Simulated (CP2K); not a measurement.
**AM1 run of C2H7AlO (SMILES C[O][AlH][CH3])**

Aim: the energy change on altering one bond length of C2H7AlO at AM1, from 2 runs. 

The calculation is run with CP2K 2026.2.

1 further run of the same task is left out (set aside as unsound or not needed).

### Step 1. The molecule

C2H7AlO has 11 atoms, charge 0, and is taken as a singlet. SMILES: `C[O][AlH][CH3]`. The shape comes from GFN2-xTB, which is rough for such elements, and wasn't checked as a minimum. This is one conformer, not always the lowest.

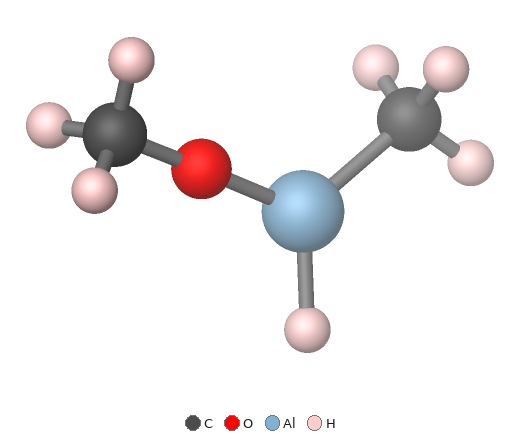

Viewed from a chosen angle; carbon dark grey, oxygen red, aluminium light blue, hydrogen pink.

### Step 2. The energy at AM1

gas.inp

```
&GLOBAL
 PROJECT_NAME gas
 RUN_TYPE ENERGY
 PRINT_LEVEL MEDIUM
&END GLOBAL

&FORCE_EVAL
 METHOD QUICKSTEP
 &DFT
  &QS
   METHOD AM1
   EPS_DEFAULT 1.0E-10
   &SE
    &COULOMB
     CUTOFF [angstrom] 50
     RC_RANGE [angstrom] 0
    &END COULOMB
    &EXCHANGE
     CUTOFF [angstrom] 50
     RC_RANGE [angstrom] 0
    &END EXCHANGE
   &END SE
  &END QS
  &POISSON
   PERIODIC NONE
   POISSON_SOLVER ANALYTIC
  &END POISSON
  &SCF
   SCF_GUESS ATOMIC
   EPS_SCF 1.0E-06
   MAX_SCF 100
   ADDED_MOS 8
   &DIAGONALIZATION
    ALGORITHM STANDARD
   &END DIAGONALIZATION
   &MIXING
    METHOD DIRECT_P_MIXING
    ALPHA 0.4
   &END MIXING
  &END SCF
  &PRINT
   &MOMENTS
    PERIODIC F
    REFERENCE COM
    MAX_MOMENT 1
   &END MOMENTS
   &MO ON
    ENERGIES T
    OCCUPATION_NUMBERS T
    NDIGITS 6
    &EACH
     QS_SCF 0
    &END EACH
    ADD_LAST NUMERIC
   &END MO
   &HIRSHFELD OFF
   &END HIRSHFELD
  &END PRINT
 &END DFT
 &SUBSYS
  &CELL
   ABC 18.7 21.7 19.8
   PERIODIC NONE
  &END CELL
  &COORD
   C      8.999195    13.095830    10.475440
   O      9.456885    11.774320    10.460350
   Al    10.008715    10.219990    10.467770
   C      9.792955     8.959850     8.939370
   H      9.660935    13.714160    11.086110
   H      7.990435    13.136670    10.893440
   H      8.977635    13.496260     9.459140
   H     10.709565     9.842100    11.777470
   H      8.739675     8.783280     8.698360
   H     10.243625     7.985840     9.140200
   H     10.252085     9.344030     8.022530
  &END COORD
 &END SUBSYS
&END FORCE_EVAL
```

Launch:

```bash
$ OMP_NUM_THREADS=1 cp2k.psmp -i gas.inp -o gas.out
```

The program printed:

```text
CP2K| version string:                                       CP2K version 2026.2
[...]
 GLOBAL| Method name                                                        CP2K
[...]
 GLOBAL| Run type                                                         ENERGY
[...]
                             - Atoms:                                         11
[...]
                             - Spherical basis functions:                     23
[...]
 Number of electrons:                                                         24
[...]
     1 P_Mix/Diag. 0.40E+00    0.0     0.82967584       -20.1654852504 -2.02E+01
[...]
    17 DIIS/Diag.  0.18E-06    0.0     0.00000026       -26.5483256354 -5.22E-12
  *** SCF run converged in    17 steps ***
  Core-core repulsion energy [eV]:                           1346.42987966411943
  Core Hamiltonian energy [eV]:                             -1142.99939763207249
  Two-electron integral energy [eV]:                        -1851.69432329145889
  Electronic energy [eV]:                                   -2068.84655927780159
  Total energy [eV]:                                         -722.41667961368239
  Atomic reference energy [eV]:                               720.59312388583260
  Heat of formation [kcal/mol]:                               -42.05219741800158
[...]
 SE_DIPOLE| Moment [Debye]          0.49809480      -0.93262990       0.31898570
 SE_DIPOLE| Derivative [a.u.]       0.00000000       0.00000000       0.00000000
 ENERGY| Total FORCE_EVAL ( QS ) energy [hartree]            -26.548325635398498
[...]
```

Run time: 0.46 s. Hardware: 1 thread of Arm Neoverse N1, shared host; peak memory 0.14 GiB.

### Step 3. The distorted shape at the same level

molecule.inp

```
&GLOBAL
  PROJECT molecule
  RUN_TYPE ENERGY
  PRINT_LEVEL MEDIUM
&END

&FORCE_EVAL
  METHOD QUICKSTEP
  &DFT
    &QS
      METHOD AM1
      EPS_DEFAULT 1.0E-10
      &SE
        &COULOMB
          CUTOFF [angstrom] 50
          RC_RANGE [angstrom] 0
        &END
        &EXCHANGE
          CUTOFF [angstrom] 50
          RC_RANGE [angstrom] 0
        &END
      &END
    &END
    &POISSON
      PERIODIC NONE
      POISSON_SOLVER ANALYTIC
    &END
    &SCF
      SCF_GUESS ATOMIC
      EPS_SCF 1.0E-06
      MAX_SCF 100
      ADDED_MOS 8
      &DIAGONALIZATION
        ALGORITHM STANDARD
      &END
      &MIXING
        METHOD DIRECT_P_MIXING
        ALPHA 0.4
      &END
    &END
    &PRINT
      &MOMENTS
        PERIODIC F
        REFERENCE COM
        MAX_MOMENT 1
      &END
      &MO ON
        ENERGIES T
        OCCUPATION_NUMBERS T
        NDIGITS 6
        &EACH
          QS_SCF 0
        &END
        ADD_LAST NUMERIC
      &END
      &HIRSHFELD OFF
      &END
    &END
  &END
  &SUBSYS
    &CELL
      ABC 18.7 22.1 19.8
      PERIODIC NONE
    &END
    &COORD
      C      8.999195    13.466284    10.475440
      O      9.456885    12.144774    10.460350
      Al    10.008715    10.590444    10.467770
      C      9.792955     9.330304     8.939370
      H      9.660935    14.084614    11.086110
      H      7.990435    13.507124    10.893440
      H      8.977635    13.866714     9.459140
      H     10.709565    10.212554    11.777470
      H      8.739675     9.153734     8.698360
      H     10.401362     8.015386     9.210492
      H     10.252085     9.714484     8.022530
    &END
  &END
&END
```

Launch:

```bash
$ OMP_NUM_THREADS=1 cp2k.psmp -i molecule.inp > molecule.out 2>&1
```

The program printed:

```text
CP2K| version string:                                       CP2K version 2026.2
[...]
 GLOBAL| Method name                                                        CP2K
[...]
 GLOBAL| Run type                                                         ENERGY
[...]
                             - Atoms:                                         11
[...]
                             - Spherical basis functions:                     23
[...]
 Number of electrons:                                                         24
[...]
     1 P_Mix/Diag. 0.40E+00    0.0     0.81671015       -20.2710315367 -2.03E+01
[...]
    17 DIIS/Diag.  0.18E-06    0.0     0.00000027       -26.4989523108 -6.55E-12
  *** SCF run converged in    17 steps ***
  Core-core repulsion energy [eV]:                           1332.73841342917081
  Core Hamiltonian energy [eV]:                             -1139.56447486897628
  Two-electron integral energy [eV]:                        -1828.49420337310471
  Electronic energy [eV]:                                   -2053.81157655552897
  Total energy [eV]:                                         -721.07316312635805
  Atomic reference energy [eV]:                               720.59312388583260
  Heat of formation [kcal/mol]:                               -11.06996874439782
[...]
 SE_DIPOLE| Moment [Debye]          0.52736558      -0.96457341       0.35838245
 SE_DIPOLE| Derivative [a.u.]       0.00000000       0.00000000       0.00000000
 ENERGY| Total FORCE_EVAL ( QS ) energy [hartree]            -26.498952310822041
[...]
```

It took 0.49 s on 1 thread of Arm Neoverse N1, shared host; peak memory 0.14 GiB.

### Step 4. Outcome

At AM1:

| quantity | value |
| --- | --- |
| first shape: total energy | -26.54833 Eh |
| first shape: dipole moment | 1.10 D |
| first shape: HOMO energy | -9.54 eV |
| first shape: LUMO energy | 0.34 eV |
| first shape: HOMO–LUMO gap | 9.89 eV |
| first shape: heat of formation | -42.1 kcal/mol |
| distorted shape: total energy | -26.49895 Eh |
| distorted shape: dipole moment | 1.16 D |
| distorted shape: HOMO energy | -9.52 eV |
| distorted shape: LUMO energy | 0.34 eV |
| distorted shape: HOMO–LUMO gap | 9.86 eV |
| distorted shape: heat of formation | -11.1 kcal/mol |
| energy change with the C4–H10 bond stretched from 1.092 to 1.474 Å | 1.344 eV |

What this shows: With the C4–H10 bond stretched from 1.092 to 1.474 Å the energy rises by 1.34 eV (31 kcal/mol). The first shape isn't relaxed at this level, so the change isn't measured from a minimum.
